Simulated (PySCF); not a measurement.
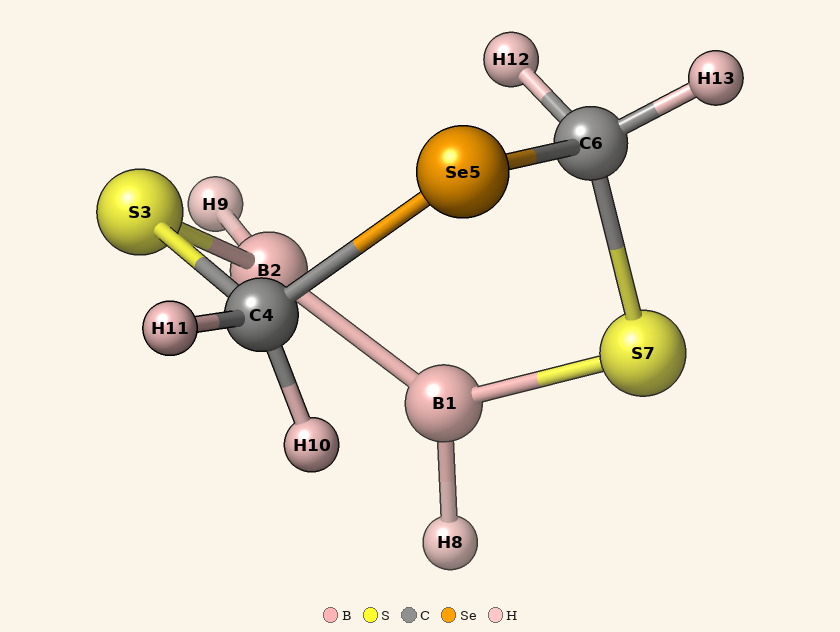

Atoms fade into the background with distance from the viewer. Computed geometry: GFN2-xTB optimisation. No frequency run is at hand to confirm it as a minimum.

What is the conformation of the ring B1–B2–S3–C4–Se5–C6–S7?

Answer. It is puckered. The Cremer–Pople amplitude Q is 1.42 Å.

Give the torsion angles round the ring, beginning with the bond from its second to its third atom.

Answer. 5°, 83°, −55°, −55°, 83°, 5°, −65°.

Time and hardware: the TDDFT CAM-B3LYP/def2-SVPD run behind this (13 atoms in its input) took 1.7 min of wall time on one thread of Arm Neoverse N1, with a peak memory of 1.1 GiB. The host was shared with other jobs.
